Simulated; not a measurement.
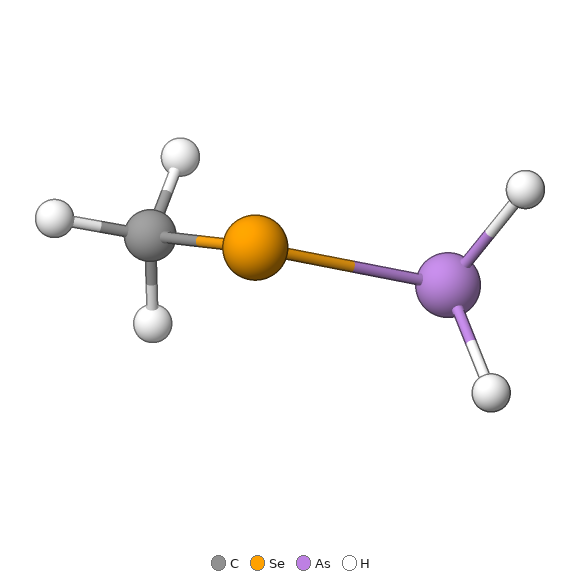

The structure as it stands in the input.

Input:

```yaml
crystal:
  periodic: [false, false, false]
  atoms:
    - {symbol: C, position_ang: [-0.700044, 1.226344, -0.467032]}
    - {symbol: Se, position_ang: [-0.090463, 0.257459, 1.114705]}
    - {symbol: As, position_ang: [0.877261, -1.567349, -0.049491]}
    - {symbol: H, position_ang: [-1.193923, 2.124611, -0.096908]}
    - {symbol: H, position_ang: [0.145043, 1.507999, -1.091357]}
    - {symbol: H, position_ang: [-1.411810, 0.627410, -1.030889]}
    - {symbol: H, position_ang: [2.185850, -1.580172, 0.729710]}
    - {symbol: H, position_ang: [0.280185, -2.653402, 0.835562]}
basis:
  gaussian: {orbitals: def2-SVP}
hamiltonian: {xc: {name: PBE}, dispersion: d3bj}
md: {timestep: 1 fs, n_steps: 30, ensemble: nve, temperature: 300, initial_velocities: maxwell_boltzmann, seed: 648}
```

It was started with:

```sh
dft run in.yaml --threads 4 --pin off --events-out ev --progress --plain --max-ram 10444MiB
```

Result (its end):

```
mean field -127272.71431485 eV, -4677.1859825266 hartree, gradient 1.2e-5 eV, S^2 0.000000; 1 other end points of the search recorded, 0 dependent functions left out
the calculation of the forces begins
reference -127272.71434509 eV, -4677.1859836378 hartree; 39, 39 occupied and 64, 64 virtual orbitals, 1157 factors
md step    30: t =    30.00 fs  T =   157.4 K  F+E_penalty+E_count = -127272.89126357 eV  E_kin = 0.122042 eV  conserved = -127272.76922183 eV  (27 SCF iters, 3 dispersion substeps)
Total energy: -127272.89129381 eV, -4677.1924863832 hartree
Atom 0 at    -0.670184     1.222944    -0.526039 Å, force     1.330104     0.315836    -0.298961 eV/Å
Atom 1 at    -0.116561     0.281916     1.151896 Å, force     0.355921    -0.325352    -0.718448 eV/Å
Atom 2 at     0.892080    -1.594674    -0.073415 Å, force    -0.086816     1.094981    -0.764279 eV/Å
Atom 3 at    -0.873031     2.257113    -0.199631 Å, force    -0.147179     0.134010     0.039147 eV/Å
Atom 4 at     0.164762     1.296626    -1.327781 Å, force    -1.058998    -0.376754     1.075615 eV/Å
Atom 5 at    -1.589537     0.764034    -0.898383 Å, force    -0.220678    -0.154812    -0.347681 eV/Å
Atom 6 at     2.333708    -1.467299     0.446516 Å, force     0.054637     0.016923     0.173971 eV/Å
Atom 7 at     0.556863    -2.668616     0.893006 Å, force    -0.226990    -0.704833     0.840635 eV/Å
Dipole moment:     0.007129     0.001634    -0.169461 e Å
```

Self-consistency was reached.

Run time: the run behind this (8 atoms in its input) took 25 s (wall time) on 4 threads of Intel Xeon Platinum 8488C. The host was shared, and the program was a development build.
